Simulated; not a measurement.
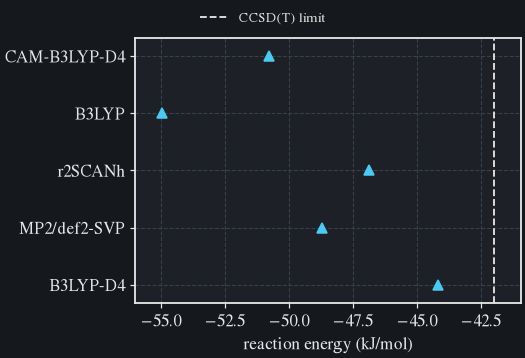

Electronic reaction energy of CH₇GaN₂O (N[CH2][Ga]([NH2])[OH]) + H₂ ([H][H]) → GaNH₄O ([NH2][GaH][OH]) + CH₅N (CN) (SMILES in brackets) at several levels (functionals in def2-TZVPP unless a basis is named), isolated molecules at PBE0-D4 triple-zeta geometries, minima by their frequencies, no zero-point or thermal terms. The line is frozen-core CCSD(T) at the basis limit (MP2 extrapolated from triple and quadruple zeta, plus CCSD(T) less MP2 in a smaller set). No dispersion term is added to B3LYP and r2SCANh. The distance of MP2/def2-SVP to the limit includes basis error.

What do zero-point energy and temperature add?

Zero-point change 17.8 kJ/mol; at 298.15 K and 1 bar the CCSD(T) limit plus thermal terms gives an enthalpy of reaction of −30.5 and a free energy of −37.1 kJ/mol (harmonic PBE0-D4 modes, ideal gas).

Which level comes closest to the line (CCSD(T) limit), and which misses most?

Closest B3LYP-D4 (−44.2 kJ/mol), against −42.0 kJ/mol; farthest B3LYP (−55.0 kJ/mol).

Caveats: no scalar relativity up to krypton; outer-core shells are correlated without core-valence functions, which makes the correlated values less sure; one conformer of each flexible molecule.
